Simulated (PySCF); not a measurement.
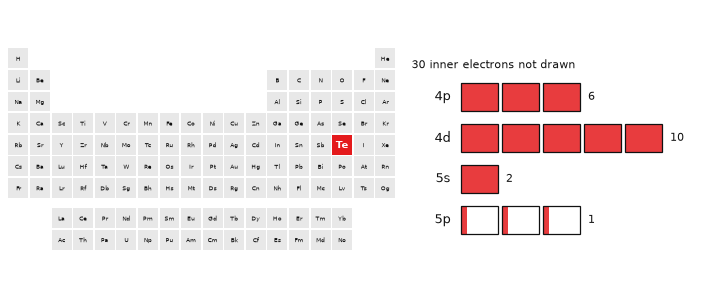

Figure 1. Left, the place of tellurium in the periodic table; right, the outer shells of the nominal configuration: a box for each of the 2l + 1 orbitals, shaded by the share of the shell that is filled, with the electron count at the right.

Atomic calculation, with input and output: Te³⁺

Te³⁺, configuration 1s2 2s2 2p6 3s2 3p6 3d10 4s2 4p6 4d10 5s2 5p1, multiplicity 2. Computed at this level: unrestricted LDA, jorge-DZP-DKH, non-relativistic, point nucleus (PySCF).

**Input**
```python
from pyscf import gto, scf, dft, mp, cc
import basis_set_exchange as bse
mol = gto.M(atom="Te 0 0 0", charge=3, spin=1, symmetry="D2h",
            basis=gto.basis.parse(bse.get_basis("jorge-DZP-DKH", elements=["Te"], fmt="nwchem", header=False)))
mf = dft.UKS(mol, xc="LDA,VWN")
mf.irrep_nelec = {'Ag': (9, 9), 'B1g': (2, 2), 'B2g': (2, 2), 'B3g': (2, 2), 'B1u': (3, 3), 'B2u': (4, 3), 'B3u': (3, 3)}
mf.kernel()
```

The script is an equivalent of what the driver set up; the driver started from orbitals of its own, so the log can be shorter than this script's would be, and it computed the properties (radii, ⟨L²⟩, response) afterwards. It held the occupations shell by shell, which the script's counts by irreducible representation don't always enforce.

Hardware: 1 thread of Arm Neoverse V1, 23 GiB of memory available, shared host.

Launched within a batch (the task file carries these settings):
```bash
OMP_NUM_THREADS=1 python <driver script> TASK.json OUT
```

**The program's output (extracts)**
```
damping factor = 0
level_shift factor = 0
DIIS = <class 'pyscf.scf.diis.CDIIS'>
diis_start_cycle = 1
diis_space = 10
diis_damp = 0
SCF conv_tol = 1e-09
SCF conv_tol_grad = None
number electrons alpha = 25  beta = 24
XC functionals = LDA,VWN
    P. A. M. Dirac.,  Math. Proc. Cambridge Philos. Soc. 26, 376 (1930)
    F. Bloch.,  Z. Phys. 57, 545 (1929)
    S. H. Vosko, L. Wilk, and M. Nusair.,  Can. J. Phys. 58, 1200 (1980)
cycle= 1 E= -6537.33940134763  delta_E= -0.0217  |g|= 0.0603  |ddm|= 0.453
cycle= 2 E= -6537.33943645803  delta_E= -3.51e-05  |g|= 0.00776  |ddm|= 0.00933
cycle= 3 E= -6537.33943907373  delta_E= -2.62e-06  |g|= 0.00109  |ddm|= 0.0063
cycle= 4 E= -6537.33943924342  delta_E= -1.7e-07  |g|= 7.24e-05  |ddm|= 0.00155
cycle= 5 E= -6537.33943924456  delta_E= -1.14e-09  |g|= 2.32e-07  |ddm|= 0.000115
cycle= 6 E= -6537.33943924456  delta_E= 3.64e-12  |g|= 7.29e-09  |ddm|= 3.23e-07
converged SCF energy = -6537.33943924456  <S^2> = 0.7501958  2S+1 = 2.0001958
```

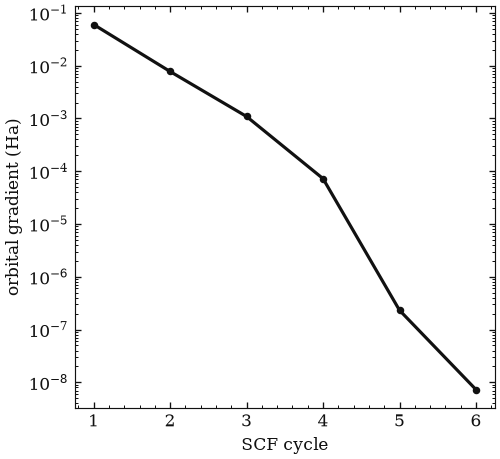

Figure 2. Convergence: orbital gradient against the SCF cycle. The residual falls at every step. It goes from 0.060 to 7.3×10⁻⁹ in 6 steps.

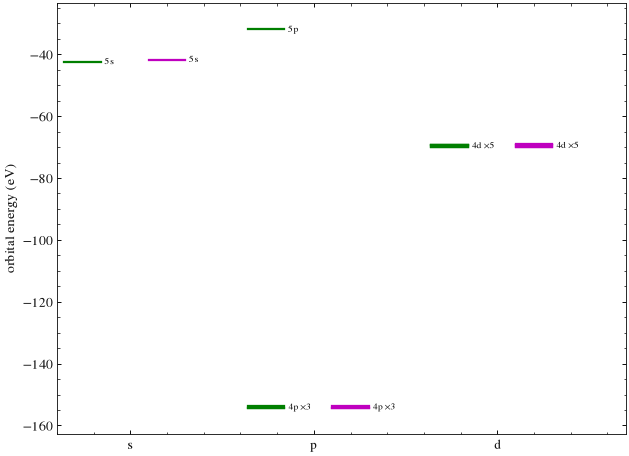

Figure 3. Orbital energies of the mean field, from the top down to −154.3 eV, by angular momentum, α spin at the left of each column and β at the right; ×n counts the orbitals under one label. Empty levels that the record names by l alone aren't drawn. The highest filled orbital is 5p α at −32.0 eV, the lowest empty one p α at −32.0 eV.

**What the run reported**

```tsv
quantity	value
outcome	converged
total energy	−6537.3394 hartree
kinetic energy	6471.9657 hartree
⟨S²⟩	0.750
⟨L²⟩	2.00
SCF iterations	6
```

**What is odd here**

The input is odd on purpose: basis contracted for another Hamiltonian. The program ran to the end. Its numbers are those of this setting; this run alone doesn't show how far the oddity moves them. The driver held the occupations shell by shell, and empty p levels lie below the filled 5p. Relativity is left out, which matters for an atom this heavy.

The PySCF run behind this took 0.36 s of wall time on one thread of Arm Neoverse V1. The machine was shared with other jobs, which can slow a run. Work shared with other runs, such as the integrals, isn't counted.
